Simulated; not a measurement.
CHF₃OSi (SMILES O=C[Si](F)(F)F)

```tsv
atom	x (Å)	y (Å)	z (Å)
C	-0.0860	-1.3456	-0.2044
F	0.0147	0.9324	1.5577
F	-0.4136	1.4206	-0.9432
F	-2.2974	0.3782	0.5106
O	-0.8361	-2.2840	-0.2681
Si	-0.7255	0.3939	0.2446
H	1.0123	-1.4694	-0.4082
```

Geometry: PBE0-D3(BJ)/def2-SVP.

The calculation used isolated molecule in a Gaussian basis; Kohn-Sham density functional theory, functional PBE0.

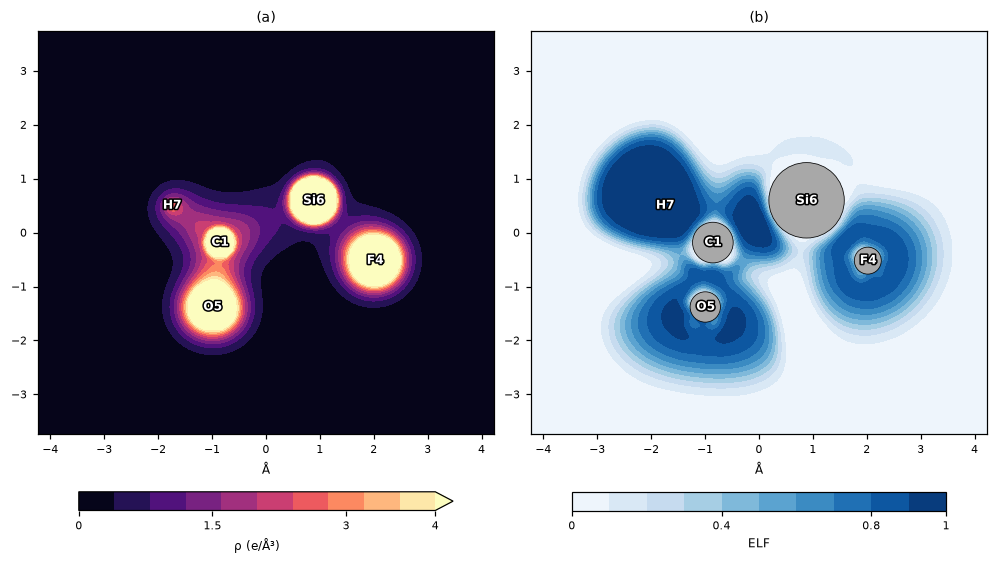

Figure 1. (a) total electron density; (b) electron localisation function on the plane of atoms C1, Si6 and F4. Grey discs cover the atomic cores in the ELF map.

Question: Describe what can be read from this map.

Answer: Atoms in the plane: C, F, O, Si and H. C–O (1.20 Å): ρ at the midpoint is about 3.4 e/Å³; the ELF peaks at about 0.85 between the atoms; a multiple bond. Si–F (1.59 Å): ρ is about 1.2 e/Å³ halfway; the ELF peaks at about 0.85 in the valence shell of F, 0.6 Å from its nucleus, and is about 0.40 at the midpoint. C–Si (1.91 Å): ρ is about 1 e/Å³ halfway; the ELF peaks at about 1 between the atoms (a shared electron pair). C–H (1.12 Å): ρ is about 2 e/Å³ halfway; the ELF climbs to about 1 towards the hydrogen, as it does in any bond to H (an ordinary covalent bond to hydrogen). The ELF also peaks beside O5 and F4, away from the bonds: lone-pair regions.

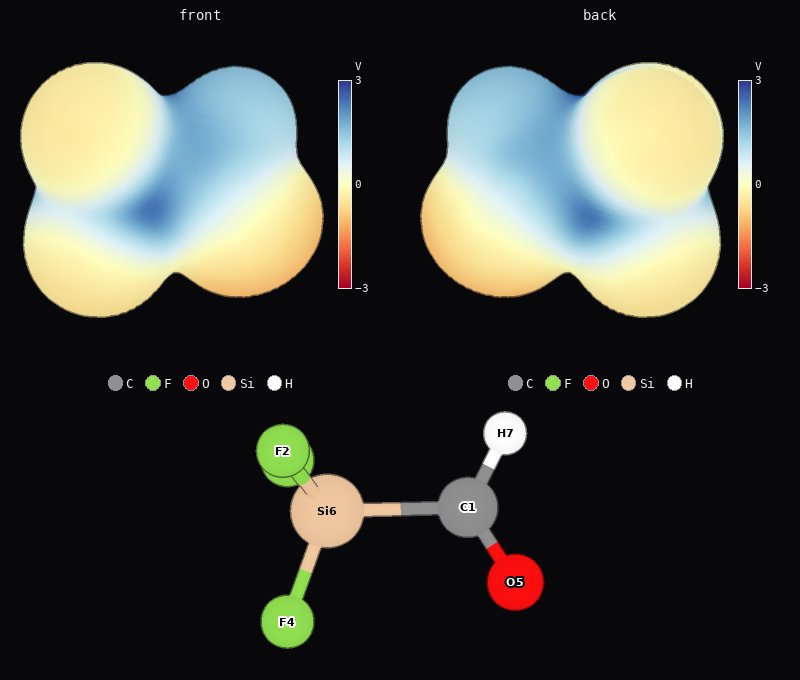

Figure 2. The electrostatic potential painted on the density surface at 0.002 e/bohr³, seen from the front and from behind; the colour scale runs from red (negative) to blue (positive). The bare structure is drawn below in the same view.

Question: Describe the electrostatic potential map.

Answer: The most negative region (about −1.0 V, or −23 kcal/mol for a unit charge) lies over O5, the most positive (about +2.6 V, or +60 kcal/mol for a unit charge) over Si6. O5 is a likely acceptor of a hydrogen bond.

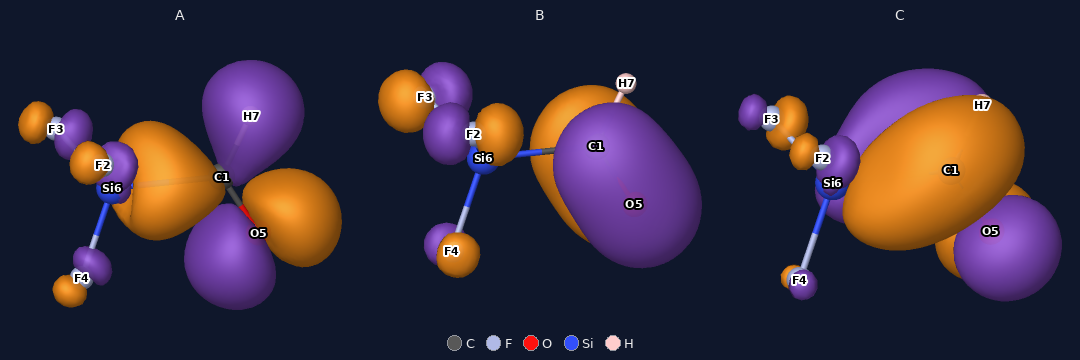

Figure 3. Three frontier orbitals at ±0.1 Å⁻³ᐟ² (orange and purple are the two phases), in no order.

Question: Which picture is the HOMO−1, the HOMO and the LUMO?

Answer: B is the HOMO−1 (−12.26 eV). By Hirshfeld shares it lies mainly on O5 (about 55 %) and C1 (about 30 %); π-bonding across O5–C1. A is the HOMO (−8.16 eV). By Hirshfeld shares it lies mainly on O5 (about 55 %), C1 (about 20 %), Si6 (about 10 %) and H7 (about 10 %). C is the LUMO (−2.65 eV). By Hirshfeld shares it lies mainly on C1 (about 40 %), O5 (about 30 %) and Si6 (about 15 %); π-antibonding (π*) across C1–O5.

Question: What is the HOMO–LUMO gap?

Answer: 5.51 eV between the orbital energies.

Timing: the run behind this (7 atoms in its input) took 32 s of wall time on one thread of AMD EPYC (Zen 3). Command: `dft run input.yaml --threads 1 --pin off --max-ram 2610MiB --events-out events.jsonl --progress --plain --runs-dir runs`. The host was shared, so the time is rough. The program was a development build.
